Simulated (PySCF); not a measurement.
# C$_{3}$H$_{7}$BOSi (SMILES C#CB[SiH2]OC): what the fields show

The calculation's input:

```
{"job": {"kind": "nmr", "xc": "PBE0", "basis": "pcSseg-1"}, "charge": 0, "multiplicity": 1}
C      3.891561    -0.247063    -0.161475
C      2.725349    -0.560373    -0.209665
B      1.288455    -0.955748    -0.266858
Si    -0.077508     0.436187    -0.140628
O     -1.490164    -0.367487    -0.316970
C     -2.777812     0.159310    -0.285818
H      4.906264     0.027915    -0.117907
H      1.044775    -2.096711    -0.381273
H     -0.016304     1.517588    -1.152421
H     -0.121145     1.202983     1.127400
H     -3.485471    -0.655899    -0.443824
H     -2.980834     0.630968     0.679022
H     -2.911553     0.908817    -1.069806
```

Run with:

```sh
OMP_NUM_THREADS=1 python probes_run.py task.json out
```

Geometry: GFN2-xTB.

Computed with PBE0/pcSseg-1, SCF density, gas phase, non-relativistic in PySCF.

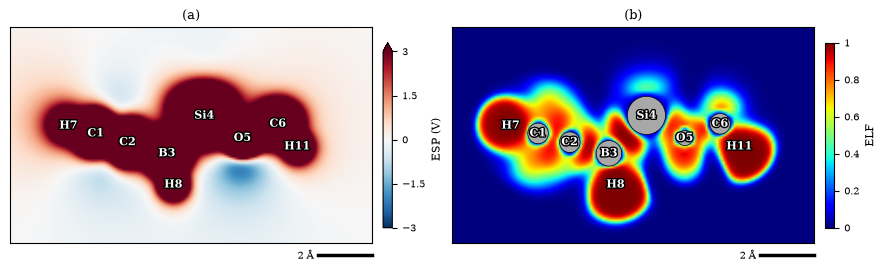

Figure 1. (a) electrostatic potential; (b) ELF on the plane of atoms B3, Si4 and O5. Grey discs cover the atomic cores in the ELF map.

**Describe what can be read from this map.**

- The plane passes through C, B, Si, O and H nuclei.
- C–C (1.21 Å): the ELF peaks at about 0.85 between the atoms; a multiple bond.
- C–O (1.39 Å): the ELF peaks at about 0.90 between the atoms, as expected for a shared but strongly polarised pair.
- C–B (1.49 Å): the ELF peaks at about 0.95 between the atoms (localised, covalent bonding).
- Si–O (1.63 Å): the ELF peaks at about 0.85 between the atoms; a polar covalent bond.
- Si–B (1.95 Å): the ELF peaks at about 1 between the atoms: localised, covalent bonding.
- The ELF also peaks beside O5, away from the bonds: lone-pair regions.
- In this plane, outside the dense part of the molecule, the potential is most negative (−2.0 V) near O5.

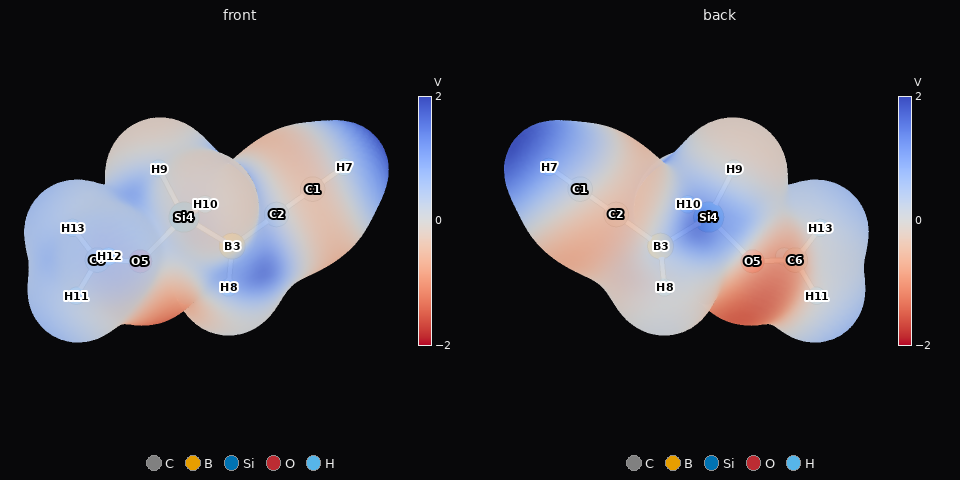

Figure 2. The electrostatic potential painted on the density surface at 0.002 e/bohr³, seen from the front and from behind; red is negative and blue positive.

**Which sites attract a positive test charge, and which a negative one?**

A positive charge is drawn to the negative regions and a negative charge to the positive ones. The most negative region (about −1.5 V, or −35 kcal/mol for a unit charge) lies over O5, the most positive (about +1.9 V, or +44 kcal/mol for a unit charge) over H7. O5 is a likely acceptor of a hydrogen bond.

Cost: the PBE0/pcSseg-1 NMR shielding run behind this (13 atoms in its input) took 36 s (wall time) on one thread of Arm Neoverse N1, with a peak memory of 0.7 GiB. The host was shared with other jobs.
